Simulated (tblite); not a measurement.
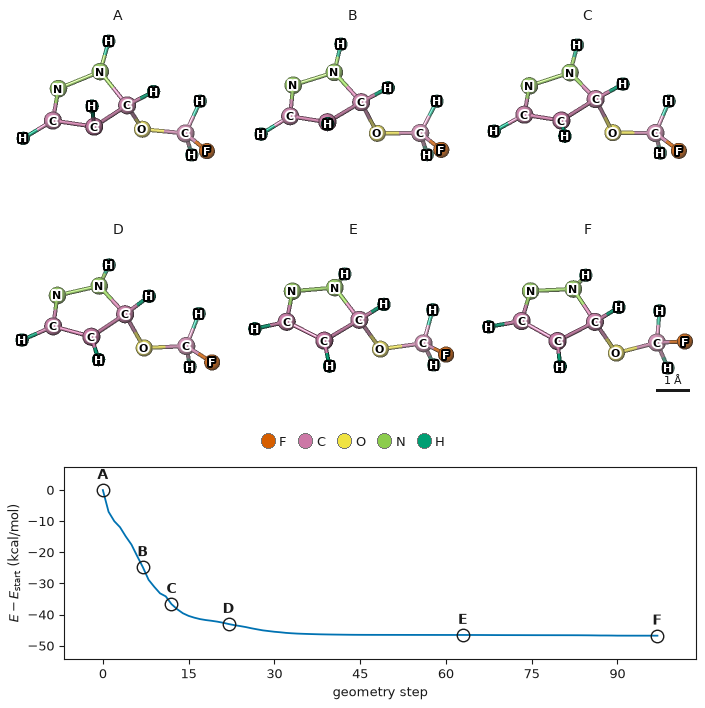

Frames of a relaxation of C4H6FN2O (multiplicity 2), marked on the history of the run. A ball-and-stick model, seen at a tilt.

Computed with tblite 0.8.0, GFN2-xTB geometry optimisation, gas phase. 

What happens along the run?

Answer. Over 97 geometry steps the energy falls by 46.8 kcal/mol. An H atom moves most after the best rigid fit: 1.48 Å. Largest moves by element: H 1.48 Å, F 0.77 Å, C 0.46 Å, O 0.43 Å, N 0.38 Å. Some distances before and after: C–C 1.507 → 1.367 Å, N–N 1.409 → 1.336 Å, C–O 1.364 → 1.436 Å, C–H 1.130 → 1.068 Å. Among the angles between lasting bonds that change: C–C–H 107.2° → 129.5°, C–C–H 105.5° → 123.8°, O–C–N 105.6° → 113.0°. Among other motions, torsion angles change about C–O by about 35°. Cost: 0.52 s on 1 thread of Arm Neoverse V1, with other jobs on the host. From step 0 to 7: an H atom moves most (0.59 Å), energy −24.8 kcal/mol. From step 7 to 12: an H atom moves most (0.41 Å), energy −11.8 kcal/mol. From step 12 to 22: an H atom moves most (0.40 Å), energy −6.40 kcal/mol. From step 22 to 63: an H atom moves most (0.45 Å), energy −3.51 kcal/mol. From step 63 to 97: the F atom moves most (0.42 Å), energy −0.22 kcal/mol.

```json
{"step": "0", "E − E(0), kcal/mol": "0.00"}
{"step": "1", "E − E(0), kcal/mol": "-6.98"}
{"step": "2", "E − E(0), kcal/mol": "-9.99"}
{"step": "3", "E − E(0), kcal/mol": "-11.92"}
{"step": "4", "E − E(0), kcal/mol": "-14.87"}
{"step": "5", "E − E(0), kcal/mol": "-17.50"}
{"step": "6", "E − E(0), kcal/mol": "-21.19"}
{"step": "7", "E − E(0), kcal/mol": "-24.77"}
{"step": "8", "E − E(0), kcal/mol": "-28.81"}
{"step": "9", "E − E(0), kcal/mol": "-31.09"}
{"step": "10", "E − E(0), kcal/mol": "-33.16"}
{"step": "15", "E − E(0), kcal/mol": "-40.40"}
{"step": "19", "E − E(0), kcal/mol": "-41.97"}
{"step": "24", "E − E(0), kcal/mol": "-43.67"}
{"step": "28", "E − E(0), kcal/mol": "-45.05"}
{"step": "33", "E − E(0), kcal/mol": "-45.98"}
{"step": "37", "E − E(0), kcal/mol": "-46.27"}
{"step": "42", "E − E(0), kcal/mol": "-46.43"}
{"step": "47", "E − E(0), kcal/mol": "-46.49"}
{"step": "51", "E − E(0), kcal/mol": "-46.50"}
{"step": "56", "E − E(0), kcal/mol": "-46.51"}
{"step": "60", "E − E(0), kcal/mol": "-46.52"}
{"step": "65", "E − E(0), kcal/mol": "-46.53"}
{"step": "70", "E − E(0), kcal/mol": "-46.57"}
{"step": "74", "E − E(0), kcal/mol": "-46.58"}
{"step": "79", "E − E(0), kcal/mol": "-46.60"}
{"step": "83", "E − E(0), kcal/mol": "-46.62"}
{"step": "88", "E − E(0), kcal/mol": "-46.69"}
{"step": "92", "E − E(0), kcal/mol": "-46.75"}
{"step": "97", "E − E(0), kcal/mol": "-46.75"}
```
